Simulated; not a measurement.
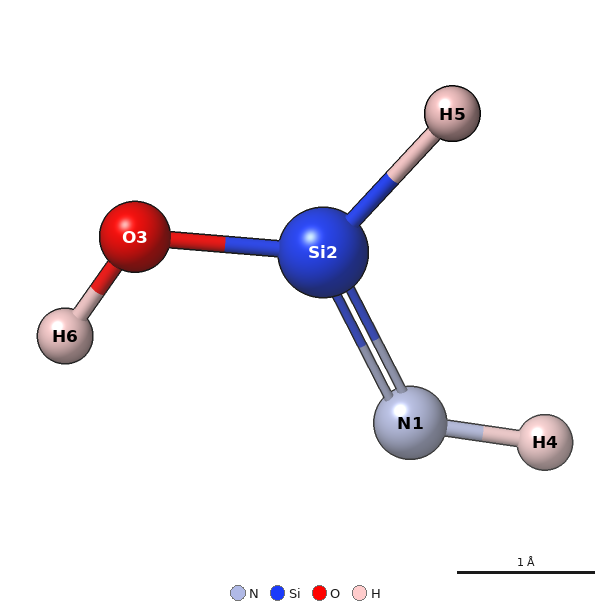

(Drawn from a calculation with the program.)

Orthographic view. Atoms fade into the background with distance from the viewer. Geometry: moved along internal coordinates away from the minimum.

Write a MOL file (V2000) with the atoms in numerical order, bonds sorted by atom number with the orders drawn, and coordinates in the frame of the picture: x right, y up, z towards the viewer, origin at the mean position.

```
H3NOSi
                    3D

  6  5  0  0  0  0  0  0  0  0999 V2000
    0.6500   -0.9000   -0.5300 N   0  0  0  0  0  0  0  0  0  0  0  0
    0.0100    0.3500    0.1900 Si  0  0  0  0  0  4  0  0  0  0  0  0
   -1.3700    0.4700    0.3400 O   0  0  0  0  0  0  0  0  0  0  0  0
    1.6400   -1.0400   -0.6700 H   0  0  0  0  0  0  0  0  0  0  0  0
    0.9600    1.3700    0.6900 H   0  0  0  0  0  0  0  0  0  0  0  0
   -1.8800   -0.2600   -0.0200 H   0  0  0  0  0  0  0  0  0  0  0  0
  1  2  2  0
  1  4  1  0
  2  3  1  0
  2  5  1  0
  3  6  1  0
M  END
```

The PBE-D4/def2-TZVPP run behind this (6 atoms in its input) needed 1.8 s on 2 threads (processor not recorded). The program was a development build.
